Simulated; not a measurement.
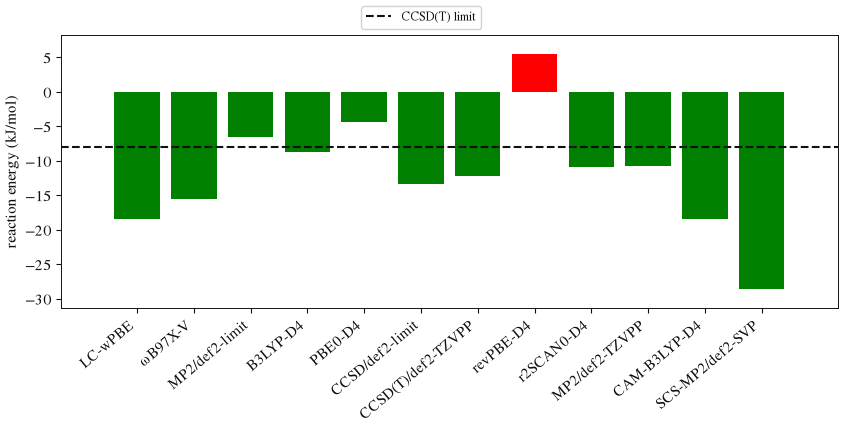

Electronic reaction energy of CH₈GaNSi (C[SiH](N)[GaH2]) + H₂ ([H][H]) → CH₇NSi (C[SiH2]N) + GaH₃ ([GaH3]) (SMILES in brackets) at several levels (functionals in def2-TZVPP unless a basis is named), isolated molecules at PBE0-D4 triple-zeta geometries, minima by their frequencies, no zero-point or thermal terms. The line is frozen-core CCSD(T) at the basis limit (MP2 extrapolated from triple and quadruple zeta, plus CCSD(T) less MP2 in a smaller set). No dispersion term is added to LC-wPBE. The distance of CCSD(T)/def2-TZVPP, MP2/def2-TZVPP and SCS-MP2/def2-SVP to the limit includes basis error. The limit lies 4.2 kJ/mol from CCSD(T)/def2-TZVPP, so the line itself is uncertain by a part of that.

**Which level comes closest to the line (CCSD(T) limit), and which misses most?**

Closest B3LYP-D4 (−8.7 kJ/mol), against −8.0 kJ/mol; farthest SCS-MP2/def2-SVP (−28.6 kJ/mol).

**What do zero-point energy and temperature add?**

Zero-point change 7.8 kJ/mol; at 298.15 K and 1 bar the CCSD(T) limit plus thermal terms gives an enthalpy of reaction of −5.2 and a free energy of −10.3 kJ/mol (harmonic PBE0-D4 modes, ideal gas).

Caveats: no scalar relativity up to krypton; outer-core shells are correlated without core-valence functions, which makes the correlated values less sure.
